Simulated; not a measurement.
BH$_{2}$F$_{3}$: several calculations on one system

**1. Relaxation**

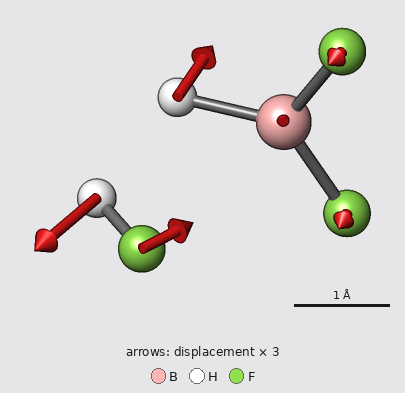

A relaxation of BH2F3. The starting structure is drawn; red arrows show the displacements, 3 times their true length. The two geometries are superimposed by the best rigid fit.

Style: ball-and-stick. Shown from a free direction.

The run was meant to prepare an end point of a later path (reaction) calculation, from a guessed geometry; whether the relaxed structure still is that end point isn't judged here.

Computed with an electronic-structure code, RKS PBE0-D4/def2-SVP. (no spin polarisation; force threshold 0.03 eV/Å; at most 50 steps)

Question: What happened in the run?

Answer: The largest move after the best rigid fit is that of an H atom, 0.41 Å. Largest moves by element: H 0.41 Å, F 0.25 Å, B 0.03 Å. Some distances before and after: B–H 1.198 → 1.206 Å, B–F 1.311 → 1.317 Å. After 11 accepted moves (14 points after the start) the energy has fallen by 0.064 eV. Largest force component: 0.25 eV/Å at the start, 0.0084 eV/Å at the end. The line search rejected the trial steps at points 1, 3, 13 of the run, counted from 0. The forces were under the threshold at step 10 (counted from 0), but the run went on from there.

**2. Relaxation**

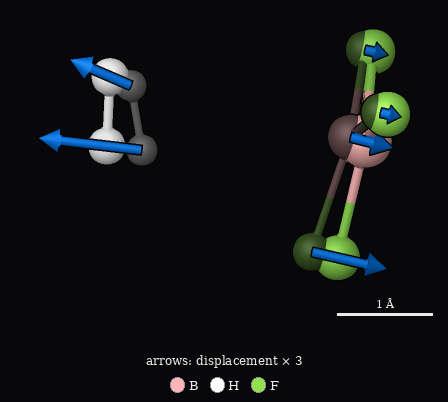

A relaxation of BH2F3. The starting structure is drawn faded, the final one solid; blue arrows show the displacements, magnified 3 times. The two geometries are superimposed by the best rigid fit.

A ball-and-stick model, seen face on.

The run was meant to prepare an end point of a later path (reaction) calculation, from a guessed geometry; whether the relaxed structure still is that end point isn't judged here.

These are results of an electronic-structure code, RKS PBE0-D4/def2-SVP, not measurements. Set-up: no spin polarisation; force threshold 0.03 eV/Å; at most 50 steps.

### What happened in the run?

The largest move after the best rigid fit is that of an H atom, 0.38 Å. By element the largest moves are H 0.38 Å, F 0.28 Å, B 0.16 Å. Among the contacts that change: H–H 0.718 → 0.761 Å, B–F 1.317 → 1.311 Å. Over 6 geometry steps the energy falls by 2.44 kcal/mol. Largest force component: 1.7 eV/Å at the start, 0.03 eV/Å at the end.

**3. Path**

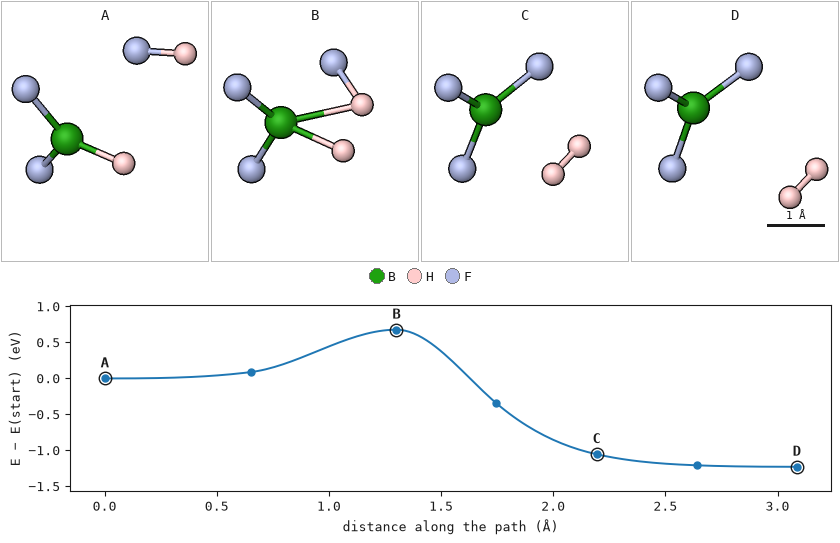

A search for the minimum-energy path of BH₂F₃, made up at the start of BHF$_{2}$ and HF by the nudged elastic band. Images are numbered from 0 (start) to 6 (end). Frames A to D are images 0, 2, 4, 6. Style: ball-and-stick. Shown from a free direction.

These are results of RKS PBE0-D4/def2-SVP, not measurements. Settings: 5 movable images; climbing image; force threshold 0.05 eV/Å; iteration limit 60; starting path through a guess of the saddle point.

### Read off the barrier and say what moves.

The highest point, image 2, lies 0.68 eV above the start and 1.91 eV above the end; the end is at −1.23 eV relative to the start. Breaking: B–H (1.21 → 2.80 Å), F–H (0.92 → 2.75 Å). Forming: B–F (2.29 → 1.31 Å), H–H (2.58 → 0.76 Å). The band converged in 17 iterations. The largest component of the band force went from 7 to 0.025 eV/Å. The climbing image converged on the top of the path. Its vibrational analysis gives one imaginary mode (1168i cm⁻¹), as a transition state must have.

Limits of the set-up: the start holds two separate molecules, 2.3 Å apart at their closest, whose relative position is a soft coordinate.

Cost: 2.5 min on 1 thread of Arm Neoverse V1, with other jobs on the host, peak memory 0.12 GiB.
